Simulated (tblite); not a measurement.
## Geometry relaxation of GeB₃N₃H₈

System: GeB₃N₃H₈.
Method: GFN2-xTB geometry optimisation, gas phase (tblite 0.8.0).

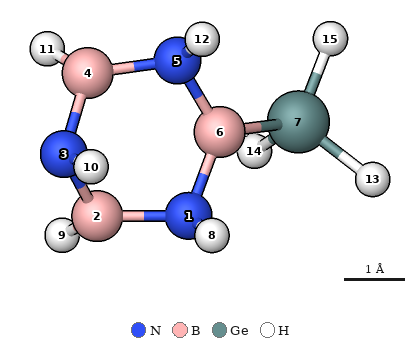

Fig. 1: The structure as given in the input (ball-and-stick view, seen at a tilt; atoms are numbered from 1 in the order of the input). Sticks mark near contacts. Bond lengths as drawn: B–Ge 2.02 Å, B–H 1.17 to 1.18 Å, B–N 1.51 to 1.55 Å, Ge–H 1.51 to 1.59 Å and H–N 1.03 to 1.05 Å.

Input:
```
{"job": {"kind": "relax", "xc": "GFN2-xTB", "basis": "xTB"}, "charge": 0, "multiplicity": 1}
N     -0.431718    -1.028451     0.747699
B     -1.569662    -1.104486    -0.280553
N     -2.310398     0.246714    -0.445942
B     -1.275501     1.206202    -1.028445
N     -0.039737     1.418480    -0.153524
B      0.493729     0.135144     0.434194
Ge     2.456385    -0.342890     0.352239
H     -0.809880    -0.876855     1.691086
H     -1.479567    -1.871420    -1.153222
H     -2.616997     0.510062     0.505862
H     -1.090583     1.112780    -2.189494
H     -0.204596     2.175484     0.548346
H      2.934819    -1.011694     1.718772
H      2.618378    -1.436594    -0.777944
H      3.379744     0.820782     0.066893
```

The first line tells a small driver script what to run in tblite; the rest is the geometry in Å.

Machine: 1 CPU thread, shared host.

Command:
```bash
OMP_NUM_THREADS=1 python <driver script> task.json out
```

What the program printed:
```
step      E/eV     max force
  0    -502.89773    2.747
  1    -503.24670    1.964
  2    -503.61576    1.355
  3    -503.69350    0.803
  4    -503.80395    0.802
  5    -503.84881    0.826
  6    -503.95096    1.032
  7    -504.01303    0.951
  8    -504.14987    1.275
  9    -504.27185    0.960
 10    -504.34971    1.167
 11    -504.41509    1.302
 12    -504.49032    1.224
 13    -504.55237    0.886
 14    -504.67243    1.114
 15    -504.77860    1.212
 16    -504.86732    1.114
 17    -504.95356    1.434
 18    -504.99922    1.654
 19    -505.08256    0.936
 20    -505.15824    0.811
 21    -505.22403    1.405
 22    -505.29513    1.167
 23    -505.35363    1.094
 24    -505.40180    0.443
 25    -505.42871    0.404
 26    -505.46167    0.461
 27    -505.47437    0.359
 28    -505.49379    0.303
 29    -505.51045    0.366
 30    -505.52790    0.351
 31    -505.54639    0.421
 32    -505.57419    0.485
 33    -505.61384    0.551
 34    -505.66571    0.733
 35    -505.72032    0.750
 36    -505.78685    0.744
 37    -505.86336    0.914
 38    -505.95943    1.104
 39    -506.02341    1.247
 40    -506.14787    1.328
 41    -506.28762    1.367
 42    -506.50073    1.741
 43    -506.63116    1.635
 44    -506.83134    1.406
 45    -506.99978    2.210
 46    -507.22721    1.331
 47    -507.38541    0.887
 48    -507.47541    0.905
 49    -507.53125    0.667
 50    -507.57958    0.648
 51    -507.60571    0.631
 52    -507.59113    1.621
 53    -507.64195    0.453
 54    -507.65504    0.340
 55    -507.67991    0.432
 56    -507.68926    0.298
 57    -507.69845    0.315
 58    -507.70445    0.381
 59    -507.71098    0.406
 60    -507.71608    0.240
 61    -507.71970    0.166
 62    -507.72204    0.134
 63    -507.72368    0.093
 64    -507.72490    0.100
 65    -507.72587    0.088
 66    -507.72655    0.064
 67    -507.72714    0.065
 68    -507.72783    0.079
 69    -507.72870    0.100
 70    -507.72954    0.104
 71    -507.73020    0.081
 72    -507.73071    0.060
 73    -507.73119    0.051
 74    -507.73161    0.042
 75    -507.73189    0.040
 76    -507.73210    0.041
 77    -507.73237    0.057
 78    -507.73281    0.073
 79    -507.73340    0.066
 80    -507.73392    0.049
 81    -507.73424    0.045
 82    -507.73449    0.046
 83    -507.73482    0.053
 84    -507.73527    0.074
 85    -507.73571    0.068
 86    -507.73600    0.040
 87    -507.73617    0.034
 88    -507.73630    0.033
 89    -507.73644    0.044
 90    -507.73654    0.033
 91    -507.73660    0.016
 92    -507.73665    0.016
 93    -507.73672    0.029
 94    -507.73682    0.042
 95    -507.73693    0.038
 96    -507.73701    0.021
 97    -507.73706    0.014
 98    -507.73710    0.016
 99    -507.73714    0.021
100    -507.73719    0.019
101    -507.73721    0.012
102    -507.73722    0.007
```

Trajectory as extended XYZ (Å, eV, eV/Å), 7 of the 27 frames kept, from step=0 to step=102:
```
15
Properties=species:S:1:pos:R:3:forces:R:3 step=0 energy=-502.89773
N    -0.4317   -1.0285    0.7477   -1.0200   0.8070  -0.6510
B    -1.5697   -1.1045   -0.2806    1.0930   2.3100   0.3160
N    -2.3104    0.2467   -0.4459    1.1900  -0.4810   0.3030
B    -1.2755    1.2062   -1.0284    0.5160  -2.4500   1.1290
N    -0.0397    1.4185   -0.1535   -1.2760  -0.0680   0.9000
B     0.4937    0.1351    0.4342   -1.3990   0.2790  -0.5520
Ge    2.4564   -0.3429    0.3522   -0.4500  -0.5730   0.4470
H    -0.8099   -0.8769    1.6911    0.4260  -0.2450  -0.4750
H    -1.4796   -1.8714   -1.1532   -0.2310  -0.0150   0.0940
H    -2.6170    0.5101    0.5059    0.4400   0.0990  -0.5740
H    -1.0906    1.1128   -2.1895   -0.2440   0.4560   0.2150
H    -0.2046    2.1755    0.5483    0.7440  -0.8710  -0.9470
H     2.9348   -1.0117    1.7188   -0.0360   0.3450  -0.9990
H     2.6184   -1.4366   -0.7779    0.1330   0.7180   0.7920
H     3.3797    0.8208    0.0669    0.1140  -0.3090   0.0030
15
Properties=species:S:1:pos:R:3:forces:R:3 step=16 energy=-504.86732
N    -0.5467   -0.9297    0.7729   -0.4490  -0.0200   0.1770
B    -1.5182   -1.0055   -0.3335   -0.0030  -0.5360   0.0080
N    -2.3323    0.1941   -0.4297    0.4120   0.0360   0.1500
B    -1.2826    1.0660   -0.9283   -0.0990   0.4770  -0.2970
N    -0.2186    1.4118   -0.0243   -0.0630  -0.7150  -0.0490
B     0.3040    0.2234    0.5847   -0.1040  -0.2940   0.2840
Ge    2.2829   -0.2218    0.5172    0.1690  -0.3890   0.1770
H    -0.5924   -1.5006    1.6220    0.5790   0.1360  -0.9420
H    -1.5292   -1.8550   -1.1909    0.0410   0.4220   0.7020
H    -2.4806    0.4575    0.5428   -0.1850   0.1760  -0.0480
H    -1.1909    1.3747   -2.0489   -0.1470   0.0600  -0.2110
H     0.4227    2.1406   -0.2867    0.1660   0.1080  -0.0210
H     2.9328   -0.9738    1.6932   -0.1830   0.2400  -0.3380
H     2.4800   -1.2471   -0.6129   -0.0520   0.3170   0.3370
H     3.3234    0.8187    0.1584   -0.0800  -0.0190   0.0710
15
Properties=species:S:1:pos:R:3:forces:R:3 step=36 energy=-505.78685
N    -0.4596   -1.0286    0.6044   -0.2730   0.5430  -0.4300
B    -1.6852   -1.0710   -0.1241   -0.1140  -0.5690  -0.1370
N    -2.2466    0.1989   -0.5889    0.1300  -0.3520   0.4260
B    -1.2780    1.2022   -0.9952   -0.2550  -0.0480  -0.3160
N    -0.0265    1.1975   -0.3473   -0.1910   0.0560  -0.0380
B     0.3841    0.1215    0.4962    0.2180  -0.2360  -0.4060
Ge    2.3345   -0.2145    0.7390   -0.0970   0.2520  -0.1770
H    -0.0232   -1.8712    0.9450   -0.1280  -0.0840   0.1110
H    -2.1574   -2.1239   -0.4713    0.1430   0.5680   0.3680
H    -2.5093    0.7158    0.2480   -0.6890  -0.2480   0.0310
H    -1.5946    1.9572   -1.8266    0.1530   0.3200   0.0010
H     0.5580    1.9735   -0.6112    0.5480  -0.1350   0.2980
H     2.9518   -0.9335    1.8812    0.1080  -0.0520   0.2140
H     2.6173   -1.1655   -0.4000    0.2390   0.1370   0.0690
H     3.1891    0.9950    0.4868    0.2080  -0.1520  -0.0140
15
Properties=species:S:1:pos:R:3:forces:R:3 step=52 energy=-507.59113
N    -0.3522   -1.1563    0.2051    0.2130   0.0070   0.5230
B    -1.7542   -0.9841    0.0783    0.0450  -0.0710   0.0720
N    -2.2002    0.2817   -0.3518   -1.4990  -0.0110  -0.6180
B    -1.3206    1.2771   -0.8089   -0.1710   0.3630   0.0170
N     0.0486    1.0796   -0.5524   -0.0810  -0.4970   0.1550
B     0.5668   -0.0875    0.0501   -0.2080  -0.0460   0.0230
Ge    2.4742   -0.2217    0.6632   -0.2180   0.3830  -0.0020
H    -0.0070   -2.0130    0.6241   -0.1080   0.0830  -0.1650
H    -2.5058   -1.8330    0.3420   -0.1090  -0.2140   0.0440
H    -3.2172    0.4337   -0.5240    1.1840  -0.2510   0.3450
H    -1.7153    2.2483   -1.3241   -0.0190   0.1470  -0.0760
H     0.6713    1.8075   -0.8033    0.5940   0.6370  -0.1390
H     2.8033   -0.7956    1.9923   -0.0440  -0.1510   0.2140
H     3.2351   -1.0982   -0.2300    0.4880  -0.4080  -0.3310
H     3.3275    1.0147    0.6756   -0.0670   0.0300  -0.0620
15
Properties=species:S:1:pos:R:3:forces:R:3 step=68 energy=-507.72783
N    -0.3725   -1.1160    0.3135    0.0010   0.0450   0.0030
B    -1.7677   -0.9843    0.0859    0.0420   0.0030   0.0450
N    -2.2136    0.2479   -0.4492   -0.0030  -0.0130  -0.0100
B    -1.3378    1.3058   -0.7922   -0.0380   0.0050  -0.0500
N     0.0402    1.1051   -0.5173   -0.0170  -0.0070   0.0070
B     0.5568   -0.0805    0.0566   -0.0050   0.0220  -0.0190
Ge    2.5021   -0.2604    0.5746    0.0080   0.0240   0.0220
H    -0.0321   -1.9819    0.7049   -0.0010  -0.0030   0.0120
H    -2.5125   -1.8513    0.3451   -0.0220  -0.0270  -0.0060
H    -3.2028    0.3731   -0.5976   -0.0030  -0.0010  -0.0420
H    -1.7314    2.2955   -1.2908    0.0330  -0.0310   0.0650
H     0.6750    1.8583   -0.7348    0.0620   0.0020   0.0130
H     2.7359   -0.8210    1.9521    0.0090   0.0050  -0.0120
H     3.4078   -1.1494   -0.2328   -0.0420  -0.0010  -0.0210
H     3.3072    1.0124    0.6180   -0.0240  -0.0230  -0.0080
15
Properties=species:S:1:pos:R:3:forces:R:3 step=88 energy=-507.73630
N    -0.3857   -1.0898    0.3803    0.0020   0.0100  -0.0050
B    -1.7687   -0.9901    0.0764    0.0200   0.0010   0.0040
N    -2.2071    0.2262   -0.5018   -0.0030   0.0030   0.0220
B    -1.3369    1.3062   -0.7863   -0.0110   0.0040  -0.0180
N     0.0354    1.1201   -0.4754    0.0020  -0.0030  -0.0030
B     0.5454   -0.0582    0.1167    0.0010   0.0080   0.0090
Ge    2.5009   -0.2574    0.5767   -0.0290  -0.0090   0.0120
H    -0.0504   -1.9402    0.8087   -0.0050  -0.0110  -0.0090
H    -2.5081   -1.8740    0.2959   -0.0090   0.0030   0.0080
H    -3.1880    0.3318   -0.7116    0.0170  -0.0070  -0.0100
H    -1.7280    2.3086   -1.2552    0.0030  -0.0090  -0.0060
H     0.6772    1.8711   -0.6838    0.0030   0.0060   0.0210
H     2.8174   -0.8348    1.9290   -0.0040   0.0010  -0.0030
H     3.3183   -1.1603   -0.3021    0.0100  -0.0140  -0.0180
H     3.3327    0.9942    0.5684    0.0040   0.0180  -0.0040
15
Properties=species:S:1:pos:R:3:forces:R:3 step=102 energy=-507.73722
N    -0.3865   -1.0881    0.3861   -0.0010   0.0000   0.0030
B    -1.7688   -0.9887    0.0808    0.0040   0.0020  -0.0020
N    -2.2044    0.2238   -0.5068    0.0010   0.0010  -0.0020
B    -1.3353    1.3051   -0.7901    0.0030   0.0000  -0.0020
N     0.0327    1.1284   -0.4551   -0.0010  -0.0030  -0.0020
B     0.5426   -0.0526    0.1315    0.0000  -0.0020   0.0040
Ge    2.4997   -0.2592    0.5755    0.0010   0.0060  -0.0030
H    -0.0510   -1.9416    0.8081   -0.0010  -0.0030  -0.0020
H    -2.5114   -1.8692    0.3044    0.0010   0.0010   0.0020
H    -3.1817    0.3219   -0.7345    0.0000   0.0010   0.0000
H    -1.7231    2.2991   -1.2781   -0.0010   0.0000   0.0020
H     0.6735    1.8849   -0.6464   -0.0020   0.0010   0.0000
H     2.8320   -0.8387    1.9227    0.0000  -0.0010   0.0000
H     3.3020   -1.1643   -0.3179   -0.0010   0.0020   0.0030
H     3.3341    0.9925    0.5559   -0.0020  -0.0040  -0.0010
```

Results in brief:

```csv
quantity,value
outcome,converged
total energy,−507.7372 eV
wall time,1.8 s
peak memory,0.18 GiB
```

Hardware used: one thread of Intel Xeon 6975P-C. The machine was shared with other jobs.
